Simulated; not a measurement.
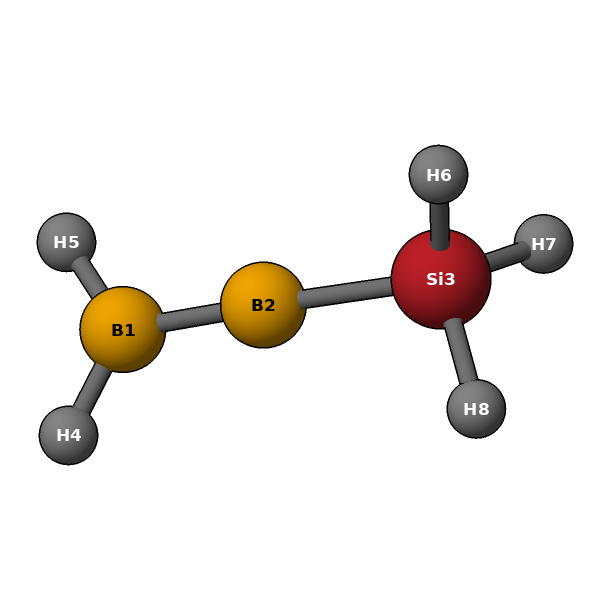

The questions are on Mulliken charges. Charge 0, doublet. The computed structure is the end point of a PBE0-D4/def2-TZVP optimisation. No frequency run is at hand to confirm it as a minimum. Properties computed with UKS PBE0-D4/def2-TZVP.

List the Mulliken charges.

```json
{"atom": "B1", "value (e)": "−0.17"}
{"atom": "B2", "value (e)": "0.09"}
{"atom": "Si3", "value (e)": "0.03"}
{"atom": "H4", "value (e)": "0.04"}
{"atom": "H5", "value (e)": "0.03"}
{"atom": "H6", "value (e)": "0.00"}
{"atom": "H7", "value (e)": "0.00"}
{"atom": "H8", "value (e)": "0.00"}
```

Mulliken values depend strongly on the basis set and can even reverse the polarity of a bond.

Run time: the PBE0-D4/def2-TZVP relaxation behind this (8 atoms in its input) took 23 s on 2 threads of Arm Neoverse V2. The host was shared with other jobs. The program was a development build.
